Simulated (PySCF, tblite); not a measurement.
# C2H8OSeSi2: geometry, infrared bands and NMR shifts

Aim: predict the infrared bands and NMR shifts of C2H8OSeSi2 (`C=C[Se][SiH2]O[SiH3]`).

Computed with tblite 0.8.0 and PySCF 2.14.0, with density-fitted response routines of our own, on a single molecule in the gas phase. Atoms count from 0, in the outputs and in this text.

### 1 The starting structure

14 atoms, charge 0, multiplicity 1; geometry from: force field or distance geometry start.

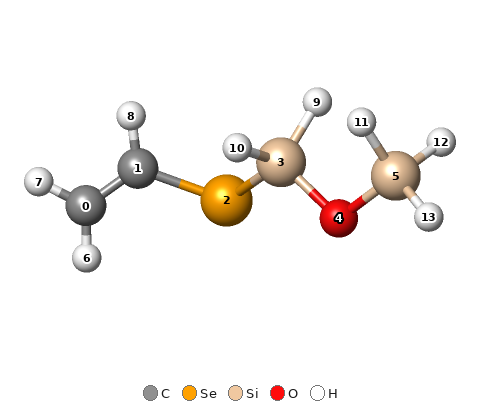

As it starts; carbon grey, selenium orange, silicon light orange, oxygen red, hydrogen white, atoms numbered.

### 2 Optimising the geometry with GFN2-xTB

Job settings and geometry (Å):

```
{"job": {"kind": "relax", "xc": "GFN2-xTB", "basis": "xTB"}, "charge": 0, "multiplicity": 1}
C     -3.723000    -0.064800    -0.325900
C     -2.732600     0.082100     0.516100
Se    -1.225200     1.245300     0.216300
Si     0.642000     0.059600     0.557600
O      1.891300     0.607800    -0.490400
Si     3.371000     0.117100     0.217000
H     -3.819000     0.457200    -1.268900
H     -4.513800    -0.745500    -0.041200
H     -2.743200    -0.498700     1.443700
H      1.113300     0.303000     1.949700
H      0.440000    -1.389900     0.335100
H      3.141700    -1.170500     0.907100
H      3.731000     1.061200     1.297700
H      4.425900    -0.064400    -0.776200
```

Command:

```bash
OMP_NUM_THREADS=1 python probes_run.py task.json out
```

One launch serves the whole session: the jobs run in the order shown.

Standard output:

```text
step      E/eV     max force
  0    -520.46966    2.743
  1    -520.60161    1.885
  2    -520.70465    1.651
  3    -520.75087    0.847
  4    -520.81320    0.475
  5    -520.84547    0.583
  6    -520.90051    0.665
  7    -520.94711    0.659
  8    -520.98656    0.422
  9    -521.02083    0.490
 10    -521.05702    0.626
 11    -521.09898    0.679
 12    -521.14339    0.563
 13    -521.18228    0.437
 14    -521.20940    0.414
 15    -521.23153    0.442
 16    -521.24945    0.252
 17    -521.26121    0.264
 18    -521.27285    0.276
 19    -521.28384    0.328
 20    -521.29177    0.194
 21    -521.29599    0.174
 22    -521.29869    0.164
 23    -521.30206    0.152
 24    -521.30635    0.160
 25    -521.30959    0.101
 26    -521.31158    0.091
 27    -521.31289    0.083
 28    -521.31423    0.091
 29    -521.31572    0.096
 30    -521.31718    0.105
 31    -521.31854    0.090
 32    -521.31984    0.098
 33    -521.32106    0.082
 34    -521.32216    0.100
 35    -521.32333    0.100
 36    -521.32485    0.116
 37    -521.32686    0.115
 38    -521.32908    0.113
 39    -521.33128    0.135
 40    -521.33369    0.122
 41    -521.33680    0.144
 42    -521.34022    0.163
 43    -521.34309    0.116
 44    -521.34490    0.105
 45    -521.34609    0.074
 46    -521.34717    0.073
 47    -521.34810    0.075
 48    -521.34897    0.062
 49    -521.34974    0.057
 50    -521.35053    0.057
 51    -521.35126    0.055
 52    -521.35182    0.057
 53    -521.35224    0.046
 54    -521.35261    0.065
 55    -521.35308    0.073
 56    -521.35382    0.075
 57    -521.35464    0.080
 58    -521.35531    0.074
 59    -521.35573    0.056
 60    -521.35600    0.060
 61    -521.35632    0.051
 62    -521.35686    0.046
 63    -521.35735    0.043
 64    -521.35795    0.048
 65    -521.35839    0.058
 66    -521.35878    0.067
 67    -521.35940    0.067
 68    -521.36011    0.059
 69    -521.36106    0.083
 70    -521.36156    0.067
 71    -521.36213    0.128
 72    -521.36291    0.065
 73    -521.36349    0.054
 74    -521.36416    0.049
 75    -521.36486    0.054
 76    -521.36552    0.050
 77    -521.36608    0.057
 78    -521.36685    0.065
 79    -521.36776    0.062
 80    -521.36855    0.084
 81    -521.36861    0.131
 82    -521.36974    0.049
 83    -521.37010    0.039
 84    -521.37087    0.052
 85    -521.37134    0.061
 86    -521.37207    0.051
 87    -521.37254    0.050
 88    -521.37276    0.057
 89    -521.37306    0.058
 90    -521.37359    0.058
 91    -521.37445    0.066
 92    -521.37507    0.066
 93    -521.37571    0.066
 94    -521.37632    0.081
 95    -521.37685    0.058
 96    -521.37725    0.068
 97    -521.37759    0.054
 98    -521.37794    0.043
 99    -521.37841    0.047
100    -521.37884    0.043
101    -521.37920    0.043
102    -521.37952    0.045
103    -521.37993    0.048
104    -521.38056    0.073
105    -521.38139    0.087
106    -521.38188    0.193
107    -521.38272    0.071
108    -521.38335    0.056
109    -521.38398    0.049
110    -521.38493    0.092
111    -521.38596    0.117
112    -521.38718    0.113
113    -521.38811    0.073
114    -521.38867    0.058
115    -521.38899    0.081
116    -521.38931    0.064
117    -521.38953    0.036
118    -521.38973    0.026
119    -521.38984    0.023
120    -521.38995    0.020
121    -521.38999    0.014
122    -521.39001    0.013
123    -521.39003    0.010
```

Step by step: (not every step is listed)

```csv
step,energy from step 0 (eV),largest force (eV/Å)
0,0.0000,2.7428
1,-0.1320,1.8853
2,-0.2350,1.6509
3,-0.2812,0.8472
4,-0.3435,0.4750
5,-0.3758,0.5825
6,-0.4309,0.6646
7,-0.4774,0.6586
8,-0.5169,0.4222
19,-0.8142,0.3282
30,-0.8475,0.1045
41,-0.8671,0.1442
52,-0.8822,0.0571
63,-0.8877,0.0434
74,-0.8945,0.0492
85,-0.9017,0.0610
96,-0.9076,0.0678
107,-0.9131,0.0707
118,-0.9201,0.0255
119,-0.9202,0.0230
120,-0.9203,0.0200
121,-0.9203,0.0139
122,-0.9203,0.0126
123,-0.9204,0.0103
```

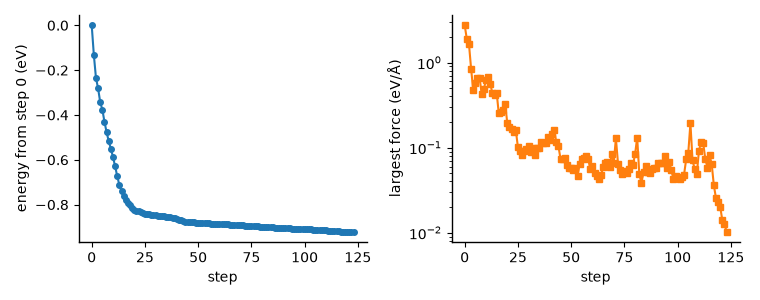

Energy and largest force along the relaxation.

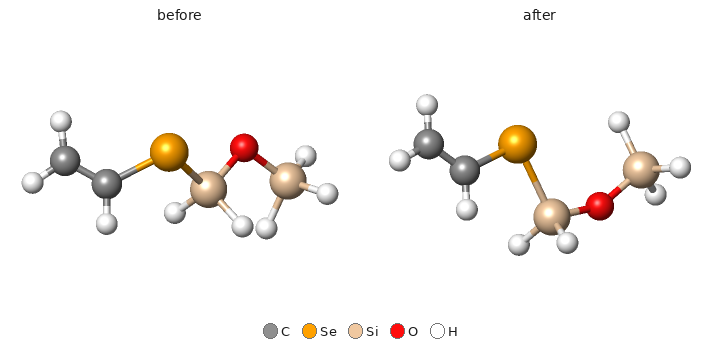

The geometry before (left) and after (right).

Distances of close pairs at the start and the end, largest changes first:

```csv
bond,before (Å),after (Å),change (Å)
Si3–O4,1.720,1.606,-0.114
O4–Si5,1.712,1.629,-0.083
Se2–Si3,2.238,2.274,+0.036
Si3–H9,1.490,1.460,-0.030
Si3–H10,1.480,1.459,-0.021
Si5–H11,1.479,1.458,-0.021
C1–Se2,1.927,1.908,-0.020
Si5–H12,1.479,1.461,-0.019
```

The next job starts from the end point, and lists it.

### 3 Harmonic vibrations with GFN2-xTB

Job settings and geometry (Å):

```
{"job": {"kind": "ir", "xc": "GFN2-xTB", "basis": "xTB"}, "charge": 0, "multiplicity": 1}
C     -3.537570     0.329095    -0.468967
C     -2.422498     0.051164     0.183512
Se    -0.679130     0.477580    -0.462670
Si     0.480418    -0.599373     1.170058
O      2.050330    -0.394309     0.898587
Si     3.303673     0.307939     0.131517
H     -3.525106     0.818264    -1.428459
H     -4.502345     0.074068    -0.063204
H     -2.426426    -0.438951     1.147065
H      0.171088    -0.004122     2.466834
H      0.238584    -2.036538     1.103147
H      4.342158    -0.712804     0.205634
H      3.616379     1.515972     0.890604
H      2.889766     0.611542    -1.235773
```

Standard output:

```text
mode    cm-1     km/mol
  1      -8.8      0.50
  2      19.7      1.00
  3      26.5      0.87
  4      49.3      1.29
  5      61.8      5.40
  6     101.5      0.24
  7     204.1      3.41
  8     309.4      8.61
  9     382.3     40.15
 10     483.3     47.58
 11     531.9      1.45
 12     561.0      9.44
 13     572.4     26.62
 14     584.9     14.58
 15     600.4     56.21
 16     616.3     45.01
 17     716.1    644.43
 18     758.2    277.67
 19     773.6    302.88
 20     775.7    278.34
 21     817.7    287.71
 22     856.1     13.22
 23     982.6     26.67
 24     991.6      6.36
 25    1100.3    603.45
 26    1231.9     65.63
 27    1375.1      5.38
 28    1635.5     70.55
 29    2260.6    117.74
 30    2272.5    504.24
 31    2279.1    118.66
 32    2282.9    281.84
 33    2303.1    244.19
 34    3037.9     23.04
 35    3093.2      7.13
 36    3124.1     26.13
```

The strongest bands and the atoms that carry them (share of the mass-weighted mode):

```csv
cm⁻¹,km/mol,atoms
716,644.4,"H9 35 %, H10 35 %, Si3 14 %"
758,277.7,"H11 58 %, H12 23 %, H13 11 %"
774,302.9,"H10 44 %, H9 43 %"
776,278.3,"H13 51 %, H12 38 %"
818,287.7,"H12 26 %, H11 26 %, H13 22 %, Si5 14 %"
1100,603.5,"O4 78 %, Si3 12 %"
2272,504.2,"H13 48 %, H12 35 %"
2283,281.8,"H12 47 %, H13 43 %"
```

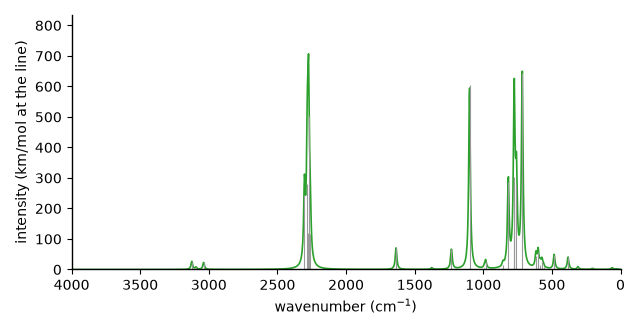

The infrared spectrum from these modes, unscaled. Lines are broadened to a width of 14 cm⁻¹ (Lorentzian).

### 4 Nuclear shieldings: PBE0/pcSseg-1

The job, as its differences from that of step 3:

```diff
@@ -1,2 +1,2 @@
-{"job": {"kind": "ir", "xc": "GFN2-xTB", "basis": "xTB"}, "charge": 0, "multiplicity": 1}
+{"job": {"kind": "nmr", "xc": "PBE0", "basis": "pcSseg-1"}, "charge": 0, "multiplicity": 1}
 C     -3.537570     0.329095    -0.468967
```

With the program's defaults for keys left out, this is: GIAO PBE0/pcSseg-1 NMR shielding, non-relativistic, gas phase.

Standard output:

```text
coarse grid: 55472 points
cycle   1  E = -3135.7192674072  dE = -4.212e-01  |g| = 1.017e+00  |ddm| = 3.603e+00
cycle   2  E = -3135.5177889842  dE =  2.015e-01  |g| = 1.342e+00  |ddm| = 1.579e+00
cycle   3  E = -3135.8294875563  dE = -3.117e-01  |g| = 2.528e-01  |ddm| = 1.245e+00
cycle   4  E = -3135.8404503864  dE = -1.096e-02  |g| = 5.227e-02  |ddm| = 2.099e-01
cycle   5  E = -3135.8408426309  dE = -3.922e-04  |g| = 2.475e-02  |ddm| = 6.363e-02
cycle   6  E = -3135.8410125647  dE = -1.699e-04  |g| = 4.697e-03  |ddm| = 2.567e-02
cycle   7  E = -3135.8410167185  dE = -4.154e-06  |g| = 2.390e-03  |ddm| = 5.979e-03
final grid: 113528 points
cycle   8  E = -3135.8409524709  dE =  2.566e-06  |g| = 3.928e-03  |ddm| = 5.875e-03
cycle   9  E = -3135.8409447944  dE =  7.676e-06  |g| = 6.671e-03  |ddm| = 9.141e-03
cycle  10  E = -3135.8409566359  dE = -1.184e-05  |g| = 4.249e-04  |ddm| = 5.531e-03
cycle  11  E = -3135.8409566861  dE = -5.012e-08  |g| = 4.884e-05  |ddm| = 4.348e-04
cycle  12  E = -3135.8409566865  dE = -4.038e-10  |g| = 9.008e-06  |ddm| = 4.240e-05
converged SCF energy = -3135.8409566865

GIAO shielding tensors (ppm)
atom      isotropic    diamagn.    paramagn.     s11        s22        s33       span
  0 C       60.101     252.327    -192.226    -60.563     79.903    160.963    221.526
  1 C       53.074     258.627    -205.553    -56.514     53.549    162.187    218.701
  2 Se    1842.851    3004.852   -1162.001   1315.736   1735.080   2477.736   1162.000
  3 Si     365.289     879.559    -514.270    338.066    344.796    413.004     74.939
  4 O      325.565     399.855     -74.290    242.933    343.225    390.537    147.604
  5 Si     387.383     879.646    -492.262    352.251    355.549    454.350    102.099
  6 H       25.909      31.296      -5.388     21.993     24.049     31.684      9.692
  7 H       25.702      27.557      -1.855     21.664     24.650     30.791      9.127
  8 H       25.589      31.385      -5.796     21.541     23.953     31.274      9.732
  9 H       25.740      29.481      -3.741     21.716     24.587     30.917      9.202
 10 H       25.786      29.654      -3.868     21.635     24.647     31.076      9.441
 11 H       26.591      28.089      -1.498     22.926     24.773     32.073      9.148
 12 H       26.566      28.908      -2.341     23.178     24.812     31.709      8.532
 13 H       26.684      30.674      -3.990     22.497     26.750     30.806      8.309
```

Wall time 49 s (1 thread of Arm Neoverse N1, shared host); peak memory 0.77 GiB.

Shifts follow as δ = σ(reference) − σ, with reference shieldings (ppm) from runs at the same level and on the same kind of geometry: ¹H TMS 31.72, ¹³C TMS 186.9, ²⁹Si TMS 349.2, ¹⁷O H2O 336.1, ⁷⁷Se Me2Se 1758. The references are single molecules in the gas phase, so shifts against H2O, NH3, PH3, H3PO4 or CFCl3 are not on the usual liquid scales and can be off by tens of ppm. Atoms listed in one row are averaged.

```csv
atoms,environment,σ (ppm),δ (ppm)
C1,alkene CH,53.1,133.9
C0,terminal =CH2 carbon,60.1,126.8
H8,hydrogen on an alkene CH,25.59,6.13
H7,hydrogen on a terminal =CH2 carbon,25.70,6.02
"H9, H10","hydrogen on a silicon bonded to O, Se",25.76,5.95
H6,hydrogen on a terminal =CH2 carbon,25.91,5.81
"H11, H12, H13",hydrogen on a silicon bonded to O,26.61,5.10
Se2,"selenium bonded to C, Si",1843,-85
Si3,"silicon bonded to O, Se, 2 H",365.3,-16.1
Si5,"silicon bonded to O, 3 H",387.4,-38.2
O4,oxygen bonded to 2 Si,325.6,10.5
```

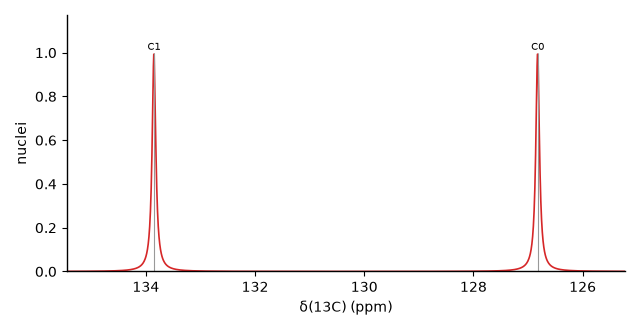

¹³C lines at the computed shifts, without couplings. Lines are broadened to a width of 0.08 ppm (Lorentzian).

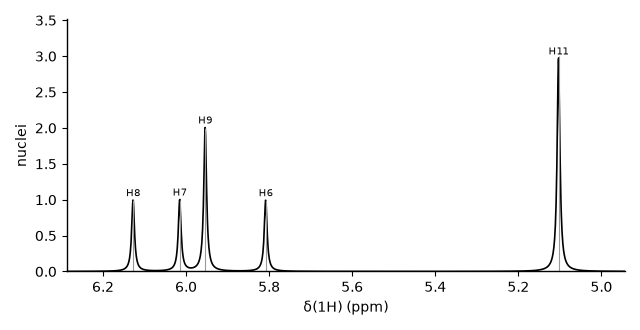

¹H lines at the computed shifts, without couplings. Lines are broadened to a width of 0.01 ppm (Lorentzian).

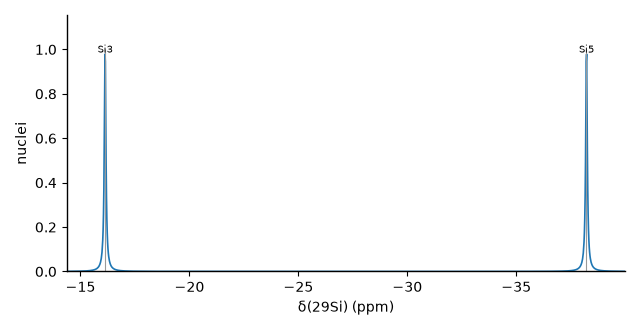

²⁹Si lines at the computed shifts, without couplings. Lines are broadened to a width of 0.09 ppm (Lorentzian).

Charges from the same density, by scheme (e):

```csv
atoms,Mulliken,IAO,Hirshfeld,ESP fit
C0,-0.12,-0.32,-0.11,-0.46
C1,-0.31,-0.27,-0.07,-0.15
Se2,-0.29,-0.08,-0.04,-0.15
Si3,0.87,0.91,0.36,0.22
O4,-0.72,-0.88,-0.30,-0.27
Si5,0.73,0.89,0.40,0.52
```

ESP fit charges:

C0 -0.46; C1 -0.15; Se2 -0.15; Si3 0.22; O4 -0.27; Si5 0.52; H6 0.25; H7 0.19; H8 0.21; H9 -0.03; H10 -0.03; H11 -0.11; H12 -0.10; H13 -0.08

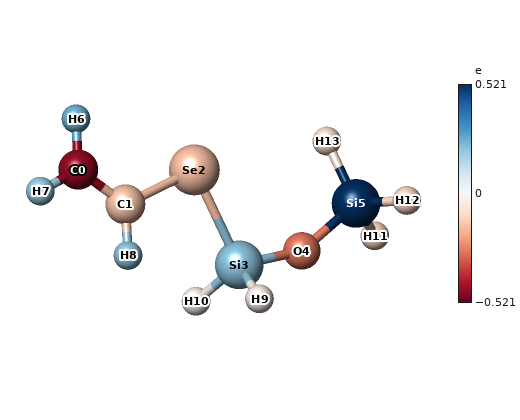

ESP fit charges, as colours on the atoms.

Mayer bond orders: C0–C1 1.93, C1–Se2 1.06, Se2–Si3 0.89, Si3–O4 0.97, O4–Si5 0.89.

### 5 Outcome

| quantity | value |
| --- | --- |
| strongest single infrared mode (GFN2-xTB) | 716 cm⁻¹, 644 km/mol |
| zero-point energy (GFN2-xTB) | 54.0 kcal/mol |
| ¹³C shifts against TMS (PBE0/pcSseg-1) | 133.9, 126.8 ppm |
| ¹H shifts against TMS (PBE0/pcSseg-1, means over atoms taken as alike) | 6.13, 6.02, 5.95, 5.81, 5.10 ppm |
| ⁷⁷Se shifts against Me2Se (PBE0/pcSseg-1) | -85 ppm |
| ²⁹Si shifts against TMS (PBE0/pcSseg-1) | -16.1, -38.2 ppm |
| ¹⁷O shifts against H2O (PBE0/pcSseg-1) | 10.5 ppm |

In words: Over 123 steps the energy fell by 0.920 eV; of the close pairs, Si3–O4 changed most, 1.720 to 1.606 Å. The lowest mode is slightly imaginary (9i cm⁻¹), a soft motion within the noise of the Hessian, so the minimum is not strictly shown. The strongest single mode, at 716 cm⁻¹, is carried by H9, H10, Si3. GFN2-xTB is a fitted tight-binding method: band positions and strengths are rough. Its intensities can rank the bands wrongly. C1 (alkene CH) lies farthest downfield among carbon, at 133.9 ppm; the olefinic region. The most deshielded hydrogen is H8 (hydrogen on an alkene CH), at 6.13 ppm: attached to an sp2 carbon and in the plane of the double bond. At PBE0/pcSseg-1: The widest tensor belongs to Se2: span 1162 ppm, with a paramagnetic part of -1162 ppm. Spin-orbit coupling is left out, which matters for shieldings and couplings at and beside the heavy atoms.
